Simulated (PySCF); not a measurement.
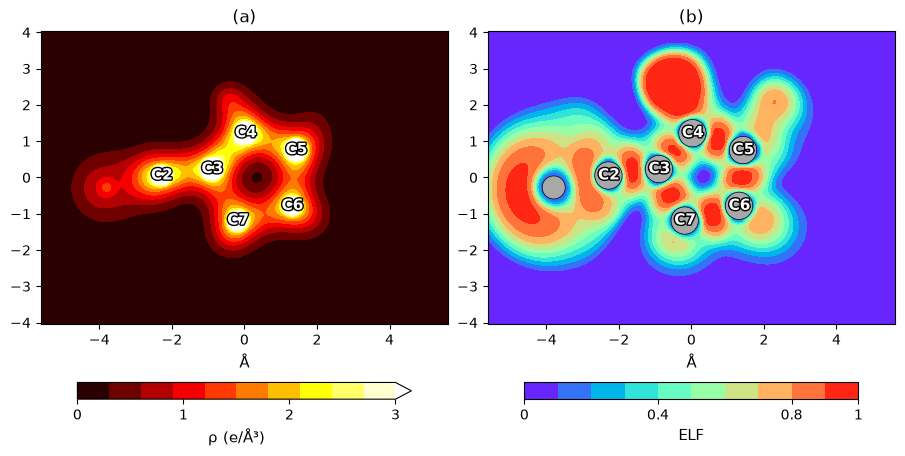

The picture shows: C₆H₇P. (a) electron density; (b) ELF on the plane of atoms C3, C4 and C5. Grey discs cover the atomic cores in the ELF map.

Geometry: GFN2-xTB, normal-mode sample at 1000 K.

Method: PySCF 2.14.0, PBE0/pcSseg-1, SCF density, gas phase, non-relativistic.

```yaml
atoms:
  - { symbol: P, position_ang: [3.9220, 0.5896, -0.3163] }
  - { symbol: C, position_ang: [2.4355, 0.0783, -0.0302] }
  - { symbol: C, position_ang: [1.0621, -0.2339, 0.0124] }
  - { symbol: C, position_ang: [0.2339, -1.2864, -0.1695] }
  - { symbol: C, position_ang: [-1.1963, -0.9462, -0.1714] }
  - { symbol: C, position_ang: [-1.2322, 0.5584, 0.1902] }
  - { symbol: C, position_ang: [0.2316, 1.1235, 0.0551] }
  - { symbol: H, position_ang: [0.8012, -2.2853, 0.0329] }
  - { symbol: H, position_ang: [-1.6931, -0.9823, -1.2760] }
  - { symbol: H, position_ang: [-1.8018, -2.0579, 0.3747] }
  - { symbol: H, position_ang: [-1.8416, 0.6495, 1.1492] }
  - { symbol: H, position_ang: [-1.9302, 1.0559, -0.6752] }
  - { symbol: H, position_ang: [0.4832, 1.9048, -0.6255] }
  - { symbol: H, position_ang: [0.4631, 1.5800, 1.1070] }
```

**Read the bonding off the picture.**

The section cuts through C sites.
C–C (1.35 Å): ρ is about 2.2 e/Å³ halfway; the ELF peaks at about 0.95 between the atoms; localised, covalent bonding.
C–C (1.41 Å): the density is about 1.9 e/Å³ at the midpoint; the ELF peaks at about 0.95 between the atoms; localised, covalent bonding.
C–C (1.47 Å): the density is about 1.8 e/Å³ at the midpoint; the ELF peaks at about 0.95 between the atoms (a covalent bond).
C–C (1.55 Å): ρ at the midpoint is about 1.6 e/Å³; the ELF peaks at about 0.95 between the atoms (a covalent bond).
The ELF also peaks beside P1, away from the bonds: lone-pair regions.

Run time: the PBE0/pcSseg-1 NMR shielding run behind this (14 atoms in its input) needed 42 s of wall time on one thread of AMD EPYC 7R43, with a peak memory of 0.72 GiB. The host was shared, so the time is rough.
